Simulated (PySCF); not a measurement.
C7H9NOSi

The calculation's input:

```
{"job": {"kind": "nmr", "xc": "PBE0", "basis": "pcSseg-1"}, "charge": 0, "multiplicity": 1}
C     -3.803109    -0.171225    -0.108368
C     -2.539063     0.246709    -0.185099
C     -1.443330    -0.549243     0.228442
C     -0.148342    -0.714682     0.419027
Si     1.614524    -0.182073     0.402610
C      2.534238    -1.258554    -0.833205
N      3.103690    -1.899336    -1.593002
O      1.550694     1.352413    -0.108092
C      2.573489     2.249918    -0.417775
C     -1.047725    -1.876595     0.778618
H     -4.626186     0.444609    -0.425771
H     -4.044466    -1.146965     0.279524
H     -2.293966     1.228334    -0.571571
H      2.331691    -0.345644     1.671189
H      3.237644     2.396162     0.437253
H      3.165172     1.887031    -1.261789
H      2.113311     3.202493    -0.682138
H     -1.062085    -2.751680     0.138094
H     -1.225983    -2.102423     1.824590
```

Launched as:

```sh
OMP_NUM_THREADS=1 python probes_run.py task.json out
```

Geometry: GFN2-xTB.

Level of theory: PySCF 2.14.0, PBE0/pcSseg-1, SCF density, gas phase, non-relativistic.

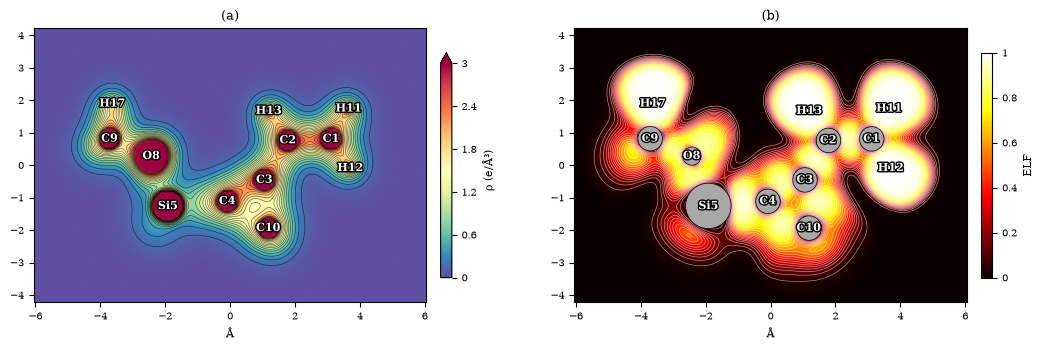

Figure 1. (a) electron density; (b) electron localisation function on the plane of atoms C3, C10 and C4. Grey discs cover the atomic cores in the ELF map.

Interpret the plot.

- Atoms in the plane: C, Si, O and H.
- C–C (1.32 Å): the density is about 2.2 e/Å³ at the midpoint; the ELF peaks at about 0.85 between the atoms; a multiple bond.
- C–O (1.40 Å): ρ is about 2.1 e/Å³ halfway, with its minimum of 1.7 e/Å³ about 0.5 Å from C; the ELF peaks at about 0.90 between the atoms; a shared but strongly polarised pair.
- Si–O (1.62 Å): the density is about 1.2 e/Å³ at the midpoint; the ELF peaks at about 0.85 between the atoms (a short, strongly polar bond).
- C–Si (1.84 Å): the density is about 0.97 e/Å³ at the midpoint; the ELF peaks at about 0.95 between the atoms; localised, covalent bonding.
- C–H (1.08 Å): the density is about 2 e/Å³ at the midpoint; the ELF climbs to about 1 towards the hydrogen, as it does in any bond to H; an ordinary covalent bond to hydrogen.

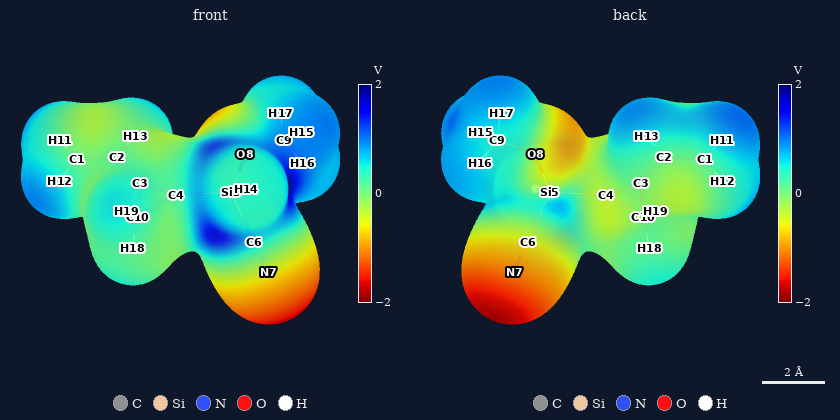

Figure 2. The molecular electrostatic potential painted on the density surface at 0.002 e/bohr³, seen from the front and from behind; the colour scale runs from red (negative) to blue (positive).

Which sites attract a positive test charge, and which a negative one?

A positive charge is drawn to the negative regions and a negative charge to the positive ones. The most negative region (about −1.8 V) lies over N7, the most positive (about +1.7 V) over Si5. N7 is a likely acceptor of a hydrogen bond.

What dipole moment does the calculation give?

Its dipole moment is 3.90 D.

Run time: the PBE0/pcSseg-1 NMR shielding run behind this (19 atoms in its input) took 62 s of wall time on one thread of Arm Neoverse V1, with a peak memory of 1 GiB. The host was shared with other jobs.
